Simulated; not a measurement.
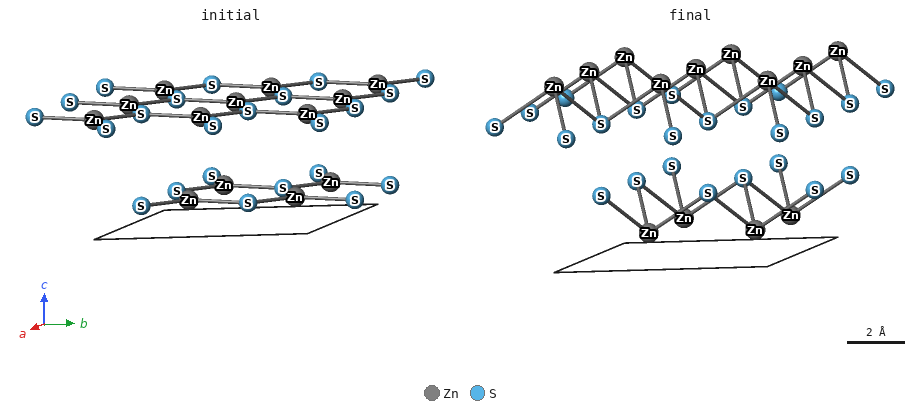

The structure of a slab of composition ZnS before (left) and after (right) a constrained relaxation, at one scale.

Style: ball-and-stick. Shown: the 2 × 2 repeat of the cell, outlined in the plane, without the vacuum, slightly off an axis.

Method: DFT PBE+D3(BJ), scalar-relativistic, plane waves, PAW; settings changed.

Input
```yaml
crystal:
  lattice:
    - [3.869933167, 0.0, 0.0]
    - [-1.9349665835, 3.3514604335, 0.0]
    - [0.0, 0.0, 32.6074588699]
  atoms:
    - { symbol: Zn, position: [0.3333333333, 0.6666666667, 0.4493980808] }
    - { symbol: S, position: [0.6666666667, 0.3333333333, 0.4493408939] }
    - { symbol: Zn, position: [0.0, 0.0, 0.5506591061] }
    - { symbol: S, position: [0.6666666667, 0.3333333333, 0.5506019192] }
  periodic: [true, true, false]
basis:
  ecutwfc: "20 eV"
kpoints:
  mp_grid: { grid: [6, 6, 1] }
hamiltonian:
  xc: pbe
  dispersion: d3bj
scf:
  occupations: { method: gaussian, width: 0.02 }
  max_iter: 50
output:
  forces: true
  eigenvalues: true
  stress: true
relax:
  adjacent_minimum: "off"
  f_tol: 0.01
  max_steps: 50
  constraints: [{ sites: [0, 2], fix: xy }]
```

Launched with:
```bash
dft run input.yaml --threads 1 --pin off --max-ram 2560MiB --backend cpu --events-out ev --progress --plain --runs-dir out
```

**Describe what moved and what it gained.**

The run failed before the relaxation converged. The input was poor on purpose: a cutoff far too low. After 11 geometry steps the energy has fallen by 189.608 eV per cell of the calculation. Largest force component: 99 eV/Å at the start, 51 eV/Å at the end. The largest moves relative to the layer's centre, 1.20 Å, are those of Zn1 and Zn3. Zn3 goes along the normal (+c). Largest moves by element: Zn 1.20 Å, S 0.37 Å. The cell doesn't change. Near-neighbour distances that change, for instance: S2–S4 3.302 → 2.576 Å, Zn3–S4 2.234 → 2.728 Å, Zn1–S2 2.234 → 2.715 Å. Among the angles between lasting bonds that change: Zn3–S4–Zn3 120.0° → 90.3°, S4–Zn3–S4 120.0° → 90.3°, S2–Zn1–S2 120.0° → 90.9°.

Limits of the set-up: the cutoff lies below the recommended one.

The run behind this (4 atoms in its input) lasted 8.3 s of wall time on one thread of Arm Neoverse V1, with a peak memory of 0.25 GiB. The host was shared, and the program was a development build.
